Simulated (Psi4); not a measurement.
Run report: CH3NSn, property calculation

- system: CH3NSn (Sn(CN)H3)
- method: revSCAN/STO-3G, RKS, ZORA (Psi4 1.11)

The geometry comes from this level: GFN2-xTB.

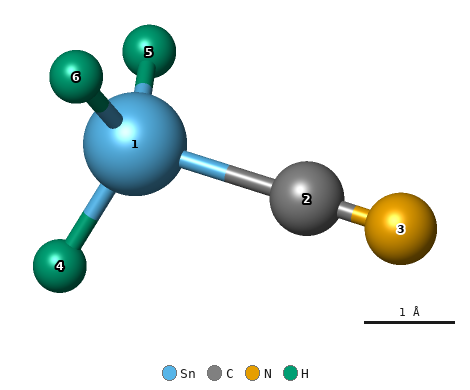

Figure 1. The structure as given in the input (ball-and-stick view, seen at a tilt; atoms are numbered from 1 in the order of the input). Sticks mark near contacts. Bond lengths as drawn: C–N 1.14 Å, C–Sn 2.09 Å and H–Sn 1.65 Å.

### What the run reported

```csv
quantity,value
outcome,refused by the program
hardware,"1 thread of Intel Xeon @ 2.80GHz (Skylake/Cascade Lake), 24 GiB of memory available, shared host"
```

### Diagnosis

Settings chosen away from the usual ones: screening set to density; dft_nuclear_scheme set to stratmann. The program refused the input: “Fatal Error: SCREENING=DENSITY has not been implemented for PK.”

### Input file (calc.py)
```python
import psi4

psi4.set_memory('1600 MB')
psi4.set_num_threads(1)
psi4.set_output_file('run.log', False)

with open('ch3nsn.xyz') as f:
    atoms = ''.join(f.readlines()[2:])
m = psi4.geometry('0 1\n' + atoms + 'symmetry c1\nno_reorient\nno_com')

psi4.set_options({
    'basis': 'STO-3G',
    'scf_type': 'pk',
    'screening': 'density',
    'dft_nuclear_scheme': 'stratmann',
    'relativistic': 'zora',
})

E, wfn = psi4.energy("revscan", molecule=m, return_wfn=True)
psi4.oeprop(wfn, "DIPOLE", "QUADRUPOLE", "MAYER_INDICES", "LOWDIN_CHARGES")
print(f'total energy {E:.8f} hartree = {E * 27.211386:.5f} eV')
```

### File ch3nsn.xyz
```
6
CH3NSn
Sn    -0.010460    -0.006080    -0.642850
C      0.020990     0.015810     1.442250
N      0.043070     0.024080     2.584360
H      1.562680    -0.004980    -1.151110
H     -0.812930     1.354320    -1.132680
H     -0.803360    -1.383140    -1.099970
```

Launch command:
```bash
python calc.py
```

### Log
```
h
    h
    h

    -----------------------------------------------------------------------

    Memory:     1.5 GiB
    Threads:    1
                ecpint, einsums, f̶o̶r̶t̶e̶, gauxc, gcp, g̶d̶m̶a̶, geometric, g̶p̶u̶_̶d̶f̶c̶c̶,
                i̶n̶t̶e̶g̶r̶a̶t̶o̶r̶x̶x̶, i̶p̶i̶, libefp, m̶d̶i̶, m̶p̶2̶d̶, m̶r̶c̶c̶, ooo,
                o̶p̶e̶n̶f̶e̶r̶m̶i̶o̶n̶p̶s̶i̶4̶, pcmsolver, p̶s̶i̶4̶f̶o̶c̶k̶c̶i̶, p̶s̶i̶x̶a̶s̶,
                p̶y̶e̶i̶n̶s̶u̶m̶s̶, r̶e̶s̶p̶, s̶i̶m̶i̶n̶t̶, s̶n̶s̶m̶p̶2̶,
                v̶2̶r̶d̶m̶_̶c̶a̶s̶s̶c̶f̶

Relativistic analytic gradients are not implemented yet, re-routing to finite differences.

   => Loading Basis Set <=

    Name: STO-3G
    Role: ORBITAL
    Keyword: BASIS

         ---------------------------------------------------------
                                   SCF
                              RKS Reference
                        1 Threads,   1525 MiB Core
         ---------------------------------------------------------

  ==> Geometry <==

    Molecular point group: c1
    Full point group: C1

    Geometry (in Angstrom), charge = 0, multiplicity = 1:

       Center              X                  Y                   Z               Mass
    ------------   -----------------  -----------------  -----------------  -----------------
         SN          -0.010460000000    -0.006080000000    -0.642850000000   119.902201630000
         C            0.020990000000     0.015810000000     1.442250000000    12.000000000000
         N            0.043070000000     0.024080000000     2.584360000000    14.003074004430
         H            1.562680000000    -0.004980000000    -1.151110000000     1.007825032230
         H           -0.812930000000     1.354320000000    -1.132680000000     1.007825032230
         H           -0.803360000000    -1.383140000000    -1.099970000000     1.007825032230

  Running in c1 symmetry.

  Rotational constants: A =      2.23154  B =      0.09594  C =      0.09593 [cm^-1]
  Rotational constants: A =  66899.84959  B =   2876.06305  C =   2875.98283 [MHz]
  Nuclear repulsion =  207.457250170398538

  Charge       = 0
  Multiplicity = 1
  Electrons    = 66
  Nalpha       = 33
  Nbeta        = 33

  ==> Algorithm <==

  SCF Algorithm Type is PK.
  DIIS enabled.
  MOM disabled.
  Fractional occupation disabled.
  Guess Type is SAD.
  Energy threshold   = 1.00e-06
  Density threshold  = 1.00e-06
  Integral threshold = 1.00e-12

  ==> Primary Basis <==

  Basis Set: STO-3G
    Blend: STO-3G
    Number of shells: 20
    Number of basis functions: 40
    Number of Cartesian functions: 42
    Spherical Harmonics?: true
    Max angular momentum: 2

  ==> DFT Potential <==

   => LibXC <=

    Version 7.1.2

   => Composite Functional: REVSCAN <=

    Deriv               =              1
    GGA                 =           TRUE
    Meta                =           TRUE

    Exchange Hybrid     =          FALSE
    MP2 Hybrid          =          FALSE

   => Exchange Functionals <=

    1.0000   XC_MGGA_X_REVSCAN

   => Correlation Functionals <=

    1.0000   XC_MGGA_C_REVSCAN

   => LibXC Density Thresholds  <==

    XC_MGGA_C_REVSCAN:  1.00E-15
    XC_MGGA_X_REVSCAN:  1.00E-15

   => Molecular Quadrature <=

    Radial Scheme          =       TREUTLER
    Pruning Scheme         =           NONE
    Nuclear Scheme         =      STRATMANN

    Blocking Scheme        =         OCTREE
    BS radius alpha        =              1
    Pruning alpha          =              1
    Radial Points          =             75
    Spherical Points       =            302
    Total Points           =         120747
    Total Blocks           =            953
    Max Points             =            255
    Max Functions          =             39
    Weights Tolerance      =       1.00E-15
```

### Standard output
```
Traceback (most recent call last):
  [frames left out]
RuntimeError:
Fatal Error: SCREENING=DENSITY has not been implemented for PK.
```

Time and hardware: the Psi4 run behind this (6 atoms in its input) lasted 1.2 s of wall time on one thread of Intel Xeon at 2.8 GHz (Skylake/Cascade Lake). The machine was shared with other jobs, which can slow a run.
